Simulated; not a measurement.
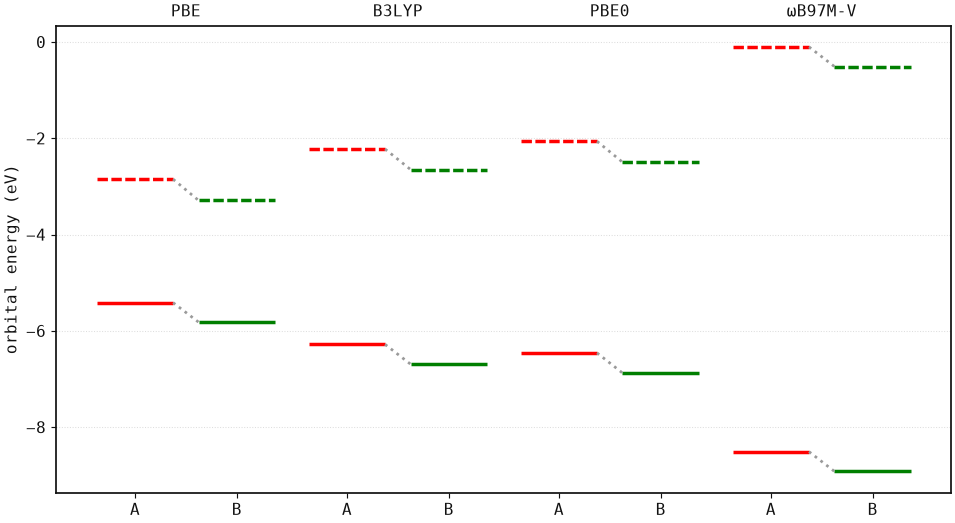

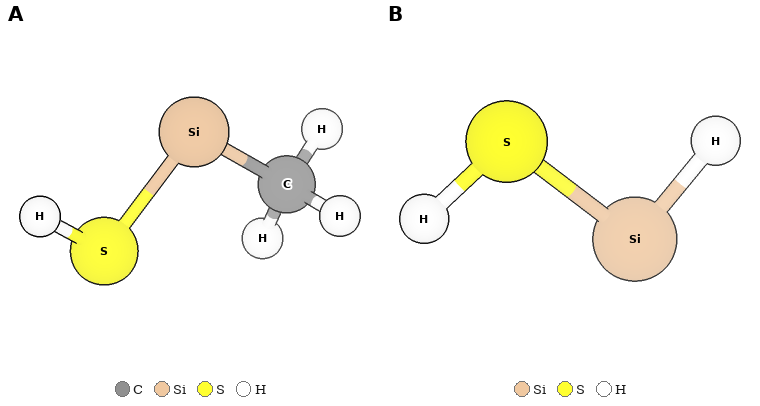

One change: A, CH₄SSi (SMILES C[Si]S), becomes B, SiH₂S (SMILES [SiH]S). CH₃ on Si is replaced by H. HOMO (solid) and LUMO (dashed) computed in def2-TZVPP at PBE0-D4/def2-TZVP geometries, both minima by their frequencies, gas phase.

### What does the change do to HOMO and LUMO?

PBE: the HOMO falls by 0.40 eV, the LUMO falls by 0.44 eV, and the separation goes from 2.56 to 2.53 eV. B3LYP: the HOMO falls by 0.41 eV, the LUMO falls by 0.42 eV, and the separation goes from 4.06 to 4.04 eV. PBE0: the HOMO falls by 0.42 eV, the LUMO falls by 0.43 eV, and the separation goes from 4.40 to 4.38 eV. ωB97M-V: the HOMO falls by 0.41 eV, the LUMO falls by 0.41 eV, and the separation goes from 8.41 to 8.41 eV.

### Do the functionals agree on the effect?

They agree on the direction for both levels; the HOMO shift lies between −0.42 and −0.40 eV and the LUMO shift between −0.44 and −0.41 eV, while the separations themselves differ by up to 5.9 eV between functionals.
